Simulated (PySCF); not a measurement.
# Si2H5 (SMILES [SiH2][SiH3]) at NEVPT2(3,5)/def2-SVP (max memory mb 1860)

What is the vertical ionisation energy of Si2H5 at NEVPT2(3,5)/def2-SVP (max memory mb 1860)? The job is set up through a Python script.

Program for the calculation: PySCF 2.14.0.

## (1) The molecule

Si2H5: 7 atoms, total charge 0, spin state doublet. SMILES: `[SiH2][SiH3]`. The shape is that of a PBE0-D4/def2-TZVP optimisation.

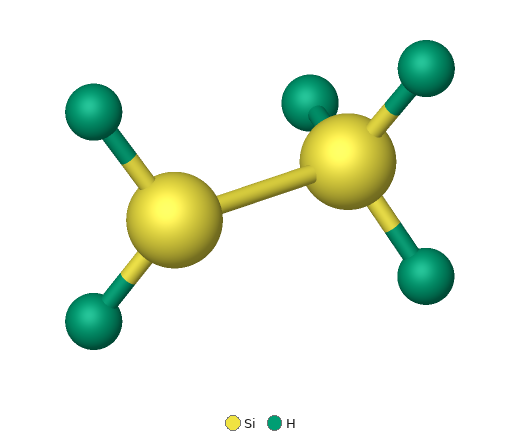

Viewed from a chosen angle; silicon yellow, hydrogen teal.

## (2) A single-point energy at NEVPT2(3,5)/def2-SVP (max memory mb 1860)

File job.py:

```python
import numpy
from pyscf import gto, scf, mp, mcscf, mrpt

mol = gto.M(
    atom=[
    ('Si', (-0.209600, -1.361200, -0.191100)),
    ('Si', (0.357900, 0.889200, -0.062000)),
    ('H', (-0.002600, -2.123900, 1.070300)),
    ('H', (-1.573600, -1.624600, -0.725600)),
    ('H', (0.210000, 1.502800, -1.408000)),
    ('H', (-0.495800, 1.643100, 0.898600)),
    ('H', (1.774900, 1.006800, 0.372200)),
],
    max_memory=1860,
    verbose=3,
    spin=1,
    basis='def2-svp',
    charge=0,
)

myscf = scf.ROHF(mol)
myscf.conv_tol = 1e-10
myscf.kernel()
if not myscf.converged:
    myscf = myscf.newton().run(myscf.mo_coeff, myscf.mo_occ)

pt = mp.MP2(scf.addons.convert_to_uhf(myscf)).run()
noons, natorbs = mcscf.addons.make_natural_orbitals(pt)
print('natural occupations', numpy.round(noons[:40], 4))
cas = mcscf.CASSCF(myscf, 5, 3)
cas.fix_spin_(ss=0.75)
cas.natorb = True
cas.kernel(natorbs)
e_pt2 = mrpt.NEVPT(cas).kernel()
etot = cas.e_tot + e_pt2
print('Final energy', etot)
```

On the command line:

```console
OMP_NUM_THREADS=1 python job.py
```

Log:

```text
converged SCF energy = -580.540874512066
E(UMP2) = -580.749805081418  E_corr = -0.208930569352777
E(SCS-UMP2) = -580.762993613508  E_corr = -0.222119101442325
natural occupations [2.0000e+00 2.0000e+00 1.9998e+00 1.9998e+00 1.9995e+00 1.9995e+00
 1.9995e+00 1.9995e+00 1.9995e+00 1.9995e+00 1.9810e+00 1.9768e+00
 1.9723e+00 1.9721e+00 1.9716e+00 1.9615e+00 9.9270e-01 1.7700e-02
 1.6900e-02 1.4800e-02 1.2500e-02 1.1500e-02 1.0800e-02 9.6000e-03
 7.5000e-03 7.1000e-03 6.7000e-03 6.7000e-03 5.9000e-03 5.9000e-03
 4.3000e-03 4.2000e-03 3.8000e-03 3.4000e-03 2.7000e-03 2.3000e-03
 2.2000e-03 2.2000e-03 2.0000e-03 1.7000e-03]
CASSCF energy = -580.560016102005
CASCI E = -580.560016102005  E(CI) = -2.41223566228155  S^2 = 0.7500000
Sr    (-1)',   E = -0.00526895117885
Si    (+1)',   E = -0.00249296826542
Sijrs (0)  ,   E = -0.11751596850254
Sijr  (+1) ,   E = -0.01801660330438
Srsi  (-1) ,   E = -0.01768058604484
Srs   (-2) ,   E = -0.00373262724108
Sij   (+2) ,   E = -0.00344618775070
Sir   (0)' ,   E = -0.02315490109676
Nevpt2 Energy = -0.191308793384576
Final energy -580.7513248953895
```

Wall time 1.7 s (1 thread of Intel Xeon 6975P-C (Granite Rapids), shared host); peak memory 0.17 GiB.

## (3) The singlet cation at the same level

File calc.py:

```python
import numpy
from pyscf import gto, scf, mp, mcscf, mrpt

system = gto.M(
    atom='''
Si      -0.209600      -1.361200      -0.191100
Si       0.357900       0.889200      -0.062000
H       -0.002600      -2.123900       1.070300
H       -1.573600      -1.624600      -0.725600
H        0.210000       1.502800      -1.408000
H       -0.495800       1.643100       0.898600
H        1.774900       1.006800       0.372200
''',
    charge=1,
    verbose=4,
    max_memory=1860,
    basis='def2-svp',
)

myscf = scf.RHF(system)
myscf.conv_tol = 1e-10
myscf.kernel()
if not myscf.converged:
    myscf = myscf.newton().run(myscf.mo_coeff, myscf.mo_occ)

pt = mp.MP2(scf.addons.convert_to_uhf(myscf)).run()
noons, natorbs = mcscf.addons.make_natural_orbitals(pt)
print('natural occupations', numpy.round(noons[:40], 4))
cas = mcscf.CASSCF(myscf, 5, 2)
cas.fix_spin_(ss=0.0)
cas.natorb = True
cas.kernel(natorbs)
e_pt2 = mrpt.NEVPT(cas).kernel()
e_tot = cas.e_tot + e_pt2
print('E = %.10f Eh' % e_tot)
```

On the command line:

```console
OMP_NUM_THREADS=1 python calc.py
```

Log:

```text
PySCF version 2.14.0

[INPUT] num. atoms = 7
[INPUT] num. electrons = 32
[INPUT] charge = 1
[INPUT] spin (= nelec alpha-beta = 2S) = 0
[INPUT] symmetry False subgroup None
[INPUT] Mole.unit = angstrom
[INPUT] Symbol           X                Y                Z      unit          X                Y                Z       unit  Magmom
[INPUT]  1 Si    -0.209600000000  -1.361200000000  -0.191100000000 AA   -0.396086595709  -2.572295200758  -0.361126662404 Bohr   0.0
[INPUT]  2 Si     0.357900000000   0.889200000000  -0.062000000000 AA    0.676332979982   1.680344469963  -0.117163019723 Bohr   0.0
[INPUT]  3 H     -0.002600000000  -2.123900000000   1.070300000000 AA   -0.004913287924  -4.013589315964   2.022573871122 Bohr   0.0
[INPUT]  4 H     -1.573600000000  -1.624600000000  -0.725600000000 AA   -2.973673029616  -3.070049061968  -1.371185275984 Bohr   0.0
[INPUT]  5 H      0.210000000000   1.502800000000  -1.408000000000 AA    0.396842486159   2.839880419996  -2.660734383388 Bohr   0.0
[INPUT]  6 H     -0.495800000000   1.643100000000   0.898600000000 AA   -0.936926212559   3.105008995273   1.698107895534 Bohr   0.0
[INPUT]  7 H      1.774900000000   1.006800000000   0.372200000000 AA    3.354074898491   1.902576262212   0.703356063563 Bohr   0.0

nuclear repulsion = 82.797384061882
number of shells = 31
number of NR pGTOs = 107
number of NR cGTOs = 61
basis = def2-svp
ecp = {}

******** <class 'pyscf.scf.hf.RHF'> ********
method = RHF
initial guess = minao
damping factor = 0
level_shift factor = 0
DIIS = <class 'pyscf.scf.diis.CDIIS'>
diis_start_cycle = 1
diis_space = 8
diis_damp = 0
SCF conv_tol = 1e-10
SCF conv_tol_grad = None
SCF max_cycles = 50
direct_scf = True
direct_scf_tol = 1e-13
Set gradient conv threshold to 1e-05
Initial guess from minao.
[... 25 lines left out ...]
converged SCF energy = -580.250348395581
[... 37 lines left out ...]
sorting_mo_energy = False
[... 26 lines left out ...]
1-step CASSCF converged in   6 macro (100 JK  21 micro) steps
[... 2 lines left out ...]
Natural orbital (expansion on meta-Lowdin AOs) in CAS space
[... 6 lines left out ...]
<CAS-nat-orb|mo-hf>  16     11       0.50786925
<CAS-nat-orb|mo-hf>  16     16       0.80448379
<CAS-nat-orb|mo-hf>  17     17       0.75581947
<CAS-nat-orb|mo-hf>  18     18       0.83983072
<CAS-nat-orb|mo-hf>  18     32       0.40571418
<CAS-nat-orb|mo-hf>  19     20      -0.68164804
<CAS-nat-orb|mo-hf>  19     33      -0.44186377
<CAS-nat-orb|mo-hf>  20     25      -0.58474665
CASSCF energy = -580.275388504803
CASCI E = -580.275388504803  E(CI) = -1.98253576253148  S^2 = 0.0000000

******** <class 'pyscf.mrpt.nevpt2.NEVPT'> ********
NEVPT2 (1e+1e, 5o), ncore = 15, nvir = 41
root = 0
Natural occ [1.95119437 0.02778235 0.00876406 0.00770218 0.00455705]
Natural orbital (expansion on meta-Lowdin AOs) in CAS space
               #1        #2        #3        #4        #5
0 Si 1s         -0.00030  -0.00025  -0.00000  -0.00039   0.00011
0 Si 2s         -0.01412   0.00166  -0.00000  -0.00035  -0.00204
0 Si 3s          0.48657  -0.25874  -0.00016  -0.31677   0.15179
[... 57 lines of this table left out ...]
6 H 2pz          0.00218  -0.00987  -0.00236   0.02125  -0.02549
<CAS-nat-orb|mo-hf>  16     11       0.50786925
<CAS-nat-orb|mo-hf>  16     16       0.80448379
<CAS-nat-orb|mo-hf>  17     17       0.75581947
<CAS-nat-orb|mo-hf>  18     18       0.83983072
<CAS-nat-orb|mo-hf>  18     32       0.40571418
<CAS-nat-orb|mo-hf>  19     20      -0.68164804
<CAS-nat-orb|mo-hf>  19     33      -0.44186377
<CAS-nat-orb|mo-hf>  20     25      -0.58474665
Sr    (-1)',   E = -0.00000000114090
Si    (+1)',   E = -0.00447317095711
Sijrs (0)  ,   E = -0.11996583510009
Sijr  (+1) ,   E = -0.01979868111433
Srsi  (-1) ,   E = -0.00815255449765
Srs   (-2) ,   E = -0.00040986881059
Sij   (+2) ,   E = -0.00459320321169
Sir   (0)' ,   E = -0.01893102203558
Nevpt2 Energy = -0.176324336867960
E = -580.4517128417 Eh
```

Run time: 2.4 s. Hardware: 1 thread of Intel Xeon 6975P-C (Granite Rapids), shared host; peak memory 0.17 GiB.

## (4) Outcome

At NEVPT2(3,5)/def2-SVP (max memory mb 1860):

```
                                             quantity          value
                          doublet Si2H5: total energy  -580.75132 Eh
  doublet Si2H5: dipole moment (Hartree–Fock density)         0.05 D
                         singlet cation: total energy  -580.45171 Eh
  singlet cation: HOMO energy (Hartree–Fock orbitals)      -17.67 eV
  singlet cation: LUMO energy (Hartree–Fock orbitals)       -7.08 eV
singlet cation: HOMO–LUMO gap (Hartree–Fock orbitals)       10.58 eV
   vertical ionisation energy (to the singlet cation)       8.153 eV
```

What this shows: Removing an electron at fixed nuclei costs 8.15 eV (787 kJ/mol). Only the singlet of the ionised species was computed; a triplet could lie lower.
